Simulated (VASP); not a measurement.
**Line-ups at interfaces of AlN**

Wanted: valence and conduction offsets of GaN, SiC and ZnO on AlN (10-10), and what a better gap does to them.

Calculated with VASP 6.6.1; LDA; plane waves and PAW (Al, N), in the first sound run; inputs show where later runs differ.

### 1. The starting structure

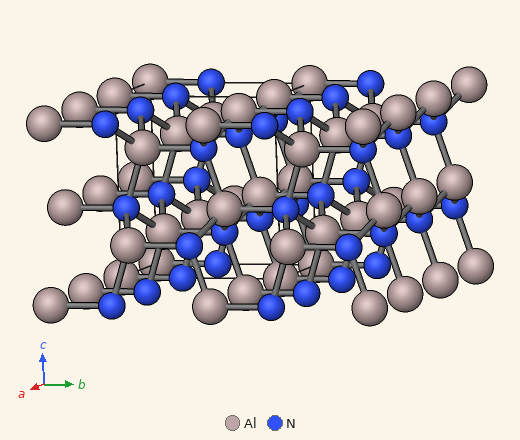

The starting structure, seen slightly off an axis (aluminium light grey, nitrogen blue). 3×2×1 cells are drawn. Some periodic images of atoms are drawn too.

Structure file:

```cif
data_structure
_symmetry_space_group_name_H-M 'P 1'
_symmetry_Int_Tables_number 1
_cell_length_a 3.0916
_cell_length_b 4.9492
_cell_length_c 5.3548
_cell_angle_alpha 90.000
_cell_angle_beta 90.000
_cell_angle_gamma 90.000
_cell_volume 81.94
loop_
_atom_site_label
_atom_site_type_symbol
_atom_site_fract_x
_atom_site_fract_y
_atom_site_fract_z
_atom_site_occupancy
Al1 Al 0.00000 0.00007 0.00000 1
Al2 Al 0.50000 0.00007 0.50000 1
Al3 Al 0.00000 0.50007 0.33333 1
Al4 Al 0.50000 0.50007 0.83333 1
N5 N 0.00000 0.38193 0.00000 1
N6 N 0.50000 0.38193 0.50000 1
N7 N 0.00000 0.88193 0.33333 1
N8 N 0.50000 0.88193 0.83333 1
```

### 2. Relax the substrate crystal, LDA

The substrate sets the in-plane lattice.

Level: LDA; plane waves and PAW (Al, N).

File INCAR:

```
SYSTEM = AlN
PREC = Accurate
ENCUT = 520
EDIFF = 1E-07
NELM = 120
ISMEAR = 0
SIGMA = 0.02
LREAL = .FALSE.
ALGO = Normal
GGA = CA
NBANDS = 24
LASPH = .TRUE.
LORBIT = 11
LWAVE = .FALSE.
LCHARG = .FALSE.
KPAR = 24
IBRION = 2
NSW = 40
ISIF = 3
EDIFFG = -0.005
POTIM = 0.4
```

File POSCAR:

```
AlN
1.0
    3.0916241273      0.0000000000      0.0000000000
    0.0000000000      4.9492496469      0.0000000000
    0.0000000000      0.0000000000      5.3548390480
Al N
4 4
Direct
    0.0000000000      0.0000708379      0.9999999620
    0.5000000000      0.0000708379      0.4999999620
    0.0000000000      0.5000708379      0.3333333710
    0.5000000000      0.5000708379      0.8333333710
    0.0000000000      0.3819291621      0.9999992509
    0.5000000000      0.3819291621      0.4999992509
    0.0000000000      0.8819291621      0.3333340821
    0.5000000000      0.8819291621      0.8333340821
```

File KPOINTS:

```
Automatic mesh
0
Gamma
9 6 5
0 0 0
```

The projector-augmented-wave data sets are Al and N (LDA family, release 64).

Command:

```console
$ mpirun -np 24 vasp_std
```

Log:

```text
[banner, memory and clock lines left out]
running   24 mpi-ranks, on    1 nodes
[...]
|                                                                             |
|           W    W    AA    RRRRR   N    N  II  N    N   GGGG   !!!           |
|           W    W   A  A   R    R  NN   N  II  NN   N  G    G  !!!           |
|           W    W  A    A  R    R  N N  N  II  N N  N  G       !!!           |
|           W WW W  AAAAAA  RRRRR   N  N N  II  N  N N  G  GGG   !            |
|           WW  WW  A    A  R   R   N   NN  II  N   NN  G    G                |
|           W    W  A    A  R    R  N    N  II  N    N   GGGG   !!!           |
|                                                                             |
|     For optimal performance we recommend to set                             |
|       NCORE = 2 up to number-of-cores-per-socket                            |
|     NCORE specifies how many cores store one orbital (NPAR=cpu/NCORE).      |
|     This setting can greatly improve the performance of VASP for DFT.       |
[...]
|     Unfortunately you need to use the default for GW and RPA                |
|     calculations (for HF NCORE is supported but not extensively tested      |
|     yet).                                                                   |
|                                                                             |

 LDA part: xc-table for (Slater(with rela. corr.)+CA(PZ))
 , standard interpolation
 POSCAR, INCAR and KPOINTS ok, starting setup
[...]
entering main loop
       N       E                     dE             d eps       ncg     rms          rms(c)
DAV:   1     0.107451318749E+03    0.10745E+03   -0.14762E+04  2888   0.118E+03
DAV:   2    -0.671802372158E+02   -0.17463E+03   -0.16419E+03  3984   0.233E+02
DAV:   3    -0.758797410513E+02   -0.86995E+01   -0.86607E+01  3840   0.541E+01
DAV:   4    -0.759469236475E+02   -0.67183E-01   -0.67168E-01  3416   0.562E+00
[...]
DAV:  12    -0.656827501152E+02    0.14981E-06   -0.27738E-06  3624   0.986E-03    0.884E-03
DAV:  13    -0.656827496294E+02    0.48587E-06   -0.26773E-06  3512   0.894E-03    0.840E-04
DAV:  14    -0.656827496371E+02   -0.76800E-08   -0.52158E-08  2032   0.141E-03
   1 F= -.65682750E+02 E0= -.65682750E+02  d E =-.656827E+02
[...]
reached required accuracy - stopping structural energy minimisation
```

It took 13 s on 24 MPI ranks of AMD EPYC 7R43, shared host; peak memory 5 GiB; 4.3 min of CPU time.

The logs omit lines about the potential files and the build; timing stands in the text.

Parts of OUTCAR (step 2):

```text
  Total       -0.0053703     -0.0061983     -0.0056952      0.0000000      0.0000000      0.0000000
  in kB       -0.1050116     -0.1212014     -0.1113651      0.0000000      0.0000000      0.0000000
  external PRESSURE =      -0.1125260 kB  Pullay stress =       0.0000000 kB

 POSITION                                       TOTAL-FORCE (eV/Angst)
 -----------------------------------------------------------------------------------
      0.00000      0.00035      5.35484        -0.000000     -0.003841      0.000028
      1.54581      0.00035      2.67742        -0.000000     -0.003841      0.000028
      0.00000      2.47498      1.78495        -0.000000     -0.003841     -0.000028
      1.54581      2.47498      4.46237        -0.000000     -0.003841     -0.000028
      0.00000      1.89026      5.35484        -0.000000      0.003841     -0.000032
      1.54581      1.89026      2.67742         0.000000      0.003841     -0.000032
      0.00000      4.36489      1.78495        -0.000000      0.003841      0.000032
      1.54581      4.36489      4.46237         0.000000      0.003841      0.000032
 -----------------------------------------------------------------------------------
    total drift:                                0.000000     -0.001205     -0.000003

  FREE ENERGIE OF THE ION-ELECTRON SYSTEM (eV)
  ---------------------------------------------------
  free  energy   TOTEN  =       -65.6827496371 eV

  energy  without entropy=      -65.6827496371  energy(sigma->0) =      -65.68274964

 reached required accuracy - stopping structural energy minimisation

[... 3 further parts left out ...]
[key lines of the parts left out:]
E-fermi :   6.1877
```

Read from the output:

```
energy(sigma→0) of the program : -65.6827 eV
stress, compression positive   : xx, yy, zz -0.01, -0.01, -0.01 GPa
volume                         : 81.936 Å³
ionic steps                    : 1
```

### 3. Bulk band edges, LDA

A bulk run places the substrate's levels against the mean potential at its cores.

Level: LDA; plane waves and PAW (Al, N).

File INCAR:

```
SYSTEM = AlN
PREC = Accurate
ENCUT = 520
EDIFF = 1E-06
NELM = 100
ISMEAR = 0
SIGMA = 0.02
LREAL = .FALSE.
ALGO = Normal
GGA = CA
NBANDS = 22
LASPH = .TRUE.
LWAVE = .FALSE.
LCHARG = .FALSE.
KPAR = 24
```

POSCAR is that of step 2.

KPOINTS is that of step 2.

File KPOINTS_OPT:

```
Line mode
6
Line-mode
Reciprocal
  0.05000000   0.00000000   0.00000000
  0.49500000   0.00000000   0.00000000

  0.49500000   0.00000000   0.49500000
  0.49500000   0.49500000   0.49500000
```

Command:

```console
$ mpirun -np 24 vasp_std
```

Log:

```text
[banner, memory and clock lines left out]
running   24 mpi-ranks, on    1 nodes
[...]
[... a notice as in an earlier step ...]

 LDA part: xc-table for (Slater(with rela. corr.)+CA(PZ))
 , standard interpolation
 POSCAR, INCAR and KPOINTS ok, starting setup
[...]
entering main loop
       N       E                     dE             d eps       ncg     rms          rms(c)
DAV:   1     0.115077089112E+03    0.11508E+03   -0.14909E+04  2656   0.129E+03
DAV:   2    -0.667397190672E+02   -0.18182E+03   -0.17261E+03  3686   0.247E+02
DAV:   3    -0.758661563865E+02   -0.91264E+01   -0.90860E+01  3348   0.595E+01
DAV:   4    -0.759465632517E+02   -0.80407E-01   -0.80361E-01  3228   0.645E+00
[...]
DAV:  10    -0.656828245914E+02   -0.22260E-03   -0.12888E-03  3198   0.193E-01    0.123E-01
DAV:  11    -0.656827495843E+02    0.75007E-04   -0.29067E-04  3264   0.999E-02    0.223E-02
DAV:  12    -0.656827500398E+02   -0.45547E-06   -0.28967E-06  2702   0.114E-02
   1 F= -.65682750E+02 E0= -.65682750E+02  d E =-.101064E-12
 Start KPOINTS_OPT (optional k-point list driver)
k-point batch [1-12\12]
       N       E                     dE             ncg
DAV:   1     0.526688683786E+04   -0.92877E+04      528
DAV:   2     0.346619833440E+04   -0.18007E+04      748
DAV:   3     0.337200801667E+04   -0.94190E+02      648
DAV:   4     0.337108316784E+04   -0.92485E+00      630
DAV:   5     0.337106821247E+04   -0.14955E-01      666
DAV:   6     0.337106779096E+04   -0.42151E-03      636
DAV:   7     0.337106777589E+04   -0.15070E-04      672
DAV:   8     0.337106777532E+04   -0.56620E-06      476
```

Wall time 13 s (24 MPI ranks); peak memory 6.2 GiB.

OUTCAR, selected parts (step 3):

```text
  LATTYP: Found a simple orthorhombic cell.
 ALAT       =     3.0916241273
 B/A-ratio  =     1.6008574921
 C/A-ratio  =     1.7320472436

 Subroutine GETGRP returns: Found  4 space group operations
 (whereof  2 operations were pure point group operations)

The static configuration has the point symmetry C_1h.
 The point group associated with its full space group is C_2v.

 Found     60 irreducible k-points:

   k-points           NKPTS =     60   k-points in BZ     NKDIM =     60   number of bands    NBANDS=     22

   dimension x,y,z NGX =    24 NGY =   40 NGZ =   40
   dimension x,y,z NGXF=    48 NGYF=   80 NGZF=   80

   ENCUT  =  520.0 eV  38.22 Ry    6.18 a.u.   5.75  9.20  9.96*2*pi/ulx,y,z

   NELECT =      32.0000    total number of electrons

 E-fermi :   6.1713

 k-point     1 :       0.0000    0.0000    0.0000
  band No.  band energies     occupation
    ...
     12       5.1984      2.00000
     13       5.3750      2.00000
     14       5.8585      2.00000
     15       5.8585      2.00000
     16       6.0822      2.00000
     17      10.4805      0.00000
     18      11.7999      0.00000
     19      11.8006      0.00000
     20      12.7898      0.00000
     21      14.3267      0.00000
    ...

 k-point     2 :       0.1111    0.0000    0.0000
  band No.  band energies     occupation
    ...
     12       4.9429      2.00000
     13       4.9505      2.00000
     14       5.4086      2.00000
     15       5.8167      2.00000
     16       6.0293      2.00000
     17      11.0016      0.00000
     18      11.6723      0.00000
     19      12.4839      0.00000
     20      13.2669      0.00000
     21      14.6411      0.00000
    ...

  Total       -0.0229574     -0.0234282     -0.0233824      0.0000000      0.0000000      0.0000000
  in kB       -0.4489119     -0.4581178     -0.4572219      0.0000000      0.0000000      0.0000000
  external PRESSURE =      -0.4547505 kB  Pullay stress =       0.0000000 kB

 POSITION                                       TOTAL-FORCE (eV/Angst)
 -----------------------------------------------------------------------------------
      0.00000      0.00035      5.35484        -0.000000     -0.003824      0.000030
      1.54581      0.00035      2.67742        -0.000000     -0.003824      0.000030
      0.00000      2.47498      1.78495        -0.000000     -0.003824     -0.000030
      1.54581      2.47498      4.46237        -0.000000     -0.003824     -0.000030
      0.00000      1.89026      5.35484         0.000000      0.003824     -0.000026
      1.54581      1.89026      2.67742         0.000000      0.003824     -0.000026
      0.00000      4.36489      1.78495         0.000000      0.003824      0.000026
      1.54581      4.36489      4.46237         0.000000      0.003824      0.000026
 -----------------------------------------------------------------------------------
    total drift:                                0.000000     -0.001358     -0.000003

  FREE ENERGIE OF THE ION-ELECTRON SYSTEM (eV)
  ---------------------------------------------------
  free  energy   TOTEN  =       -65.6827500398 eV

  energy  without entropy=      -65.6827500398  energy(sigma->0) =      -65.68275004

[... 1 part as in an earlier step ...]

[... 7 further parts left out ...]
```

This run gave:

- energy(sigma→0) of the program: -65.6828 eV
- stress, compression positive: xx, yy, zz -0.04, -0.05, -0.05 GPa

The run ends at a pressure of -0.05 GPa, with forces up to 0.0038 eV/Å.

### 4. Bulk band edges, HSE06

At this level only the shift of the substrate's edges against the mean potential of the cell is used.

Level: HSE06; plane waves and PAW (Al, N).

File INCAR:

```
SYSTEM = AlN
PREC = Accurate
ENCUT = 520
EDIFF = 1E-06
NELM = 100
ISMEAR = 0
SIGMA = 0.02
LREAL = .FALSE.
ALGO = Normal
LHFCALC = .TRUE.
AEXX = 0.25
GGA = PE
HFSCREEN = 0.2
LASPH = .TRUE.
NBANDS = 22
PRECFOCK = Fast
LWAVE = .FALSE.
LCHARG = .FALSE.
KPAR = 4
```

POSCAR is that of step 3.

File KPOINTS:

```
Automatic mesh
0
Gamma
5 3 3
0 0 0
```

KPOINTS_OPT is that of step 3.

Command:

```console
$ mpirun -np 24 vasp_std
```

Log:

```text
[banner, memory and clock lines left out]
running   24 mpi-ranks, on    1 nodes
[...]
[... a notice as in an earlier step ...]

|                                                                             |
|               ----> ADVICE to this user running VASP <----                  |
|                                                                             |
|     You enforced a specific xc type in the INCAR file but a different       |
|     [... a line on the potential file left out ...]
|     I HOPE YOU KNOW WHAT YOU ARE DOING!                                     |
|                                                                             |

 LDA part: xc-table for (Slater+PW92), standard interpolation
|                                                                             |
|           W    W    AA    RRRRR   N    N  II  N    N   GGGG   !!!           |
|           W    W   A  A   R    R  NN   N  II  NN   N  G    G  !!!           |
|           W    W  A    A  R    R  N N  N  II  N N  N  G       !!!           |
[...]
DAV:   1    -0.700188347261E+02   -0.70019E+02   -0.29872E+00   576   0.111E+01    0.133E+01
DAV:   2    -0.700658484075E+02   -0.47014E-01   -0.43931E-01   612   0.397E+00    0.138E+01
DAV:   3    -0.700576898823E+02    0.81585E-02   -0.18683E-02   864   0.820E-01    0.898E+00
DAV:   4    -0.700562391969E+02    0.14507E-02   -0.31330E-03   804   0.265E-01    0.544E+00
[...]
DAV:   9    -0.700551685690E+02    0.78002E-05   -0.28034E-06   708   0.117E-02    0.367E-01
DAV:  10    -0.700551661230E+02    0.24460E-05   -0.93325E-07   624   0.732E-03    0.214E-01
DAV:  11    -0.700551656167E+02    0.50629E-06   -0.40067E-07   612   0.515E-03
   1 F= -.70055166E+02 E0= -.70055166E+02  d E =-.171178E-25
 Start KPOINTS_OPT (optional k-point list driver)
k-point batch [1-12\12]
       N       E                     dE             ncg
DAV:   1     0.177879797716E+04   -0.95418E+04      576
DAV:   2    -0.234572899646E+02   -0.18023E+04      708
DAV:   3    -0.180812598278E+03   -0.15736E+03      792
DAV:   4    -0.183186677429E+03   -0.23741E+01      816
DAV:   5    -0.183205746627E+03   -0.19069E-01      744
DAV:   6    -0.183206006644E+03   -0.26002E-03      720
DAV:   7    -0.183206013324E+03   -0.66795E-05      720
DAV:   8    -0.183206013509E+03   -0.18533E-06      564
```

Run time: 2 min. Hardware: 24 MPI ranks; peak memory 6.1 GiB.

OUTCAR, selected parts (step 4):

```text
 POSITION                                       TOTAL-FORCE (eV/Angst)
 -----------------------------------------------------------------------------------
      0.00000      0.00035      5.35484        -0.000000     -0.006914     -0.001510
      1.54581      0.00035      2.67742         0.000000     -0.006914     -0.001510
      0.00000      2.47498      1.78495         0.000000     -0.006914      0.001510
      1.54581      2.47498      4.46237         0.000000     -0.006914      0.001510
      0.00000      1.89026      5.35484         0.000000      0.006914     -0.002216
      1.54581      1.89026      2.67742         0.000000      0.006914     -0.002216
      0.00000      4.36489      1.78495         0.000000      0.006914      0.002216
      1.54581      4.36489      4.46237         0.000000      0.006914      0.002216
 -----------------------------------------------------------------------------------
    total drift:                               -0.000003     -0.000923     -0.000048

  FREE ENERGIE OF THE ION-ELECTRON SYSTEM (eV)
  ---------------------------------------------------
  free  energy   TOTEN  =       -70.0551656167 eV

  energy  without entropy=      -70.0551656167  energy(sigma->0) =      -70.05516562

[... 1 part as in an earlier step ...]

[... 2 further parts left out ...]
[key lines of the parts left out:]
E-fermi :   5.5657
```

Read from the output:

* energy(sigma→0) of the program: -70.0552 eV

(Part 1 of 3 ends here.)

[Lines on the potential files, build, host, timing and source positions are cut from VASP's logs without a mark.]

[Logs are printed without paths, hosts, clocks, repeated set-up lines and the standing remarks that a program may print on its own settings, such as how far it seeks lower states.]

[Hosts, paths, dates, database ids (printed as entryN), source tags and the programs' standing remarks are cut or masked in the printed files.]

[In band tables of VASP the shares of atoms and orbitals are scaled to a sum of 1 inside the atoms' spheres.]
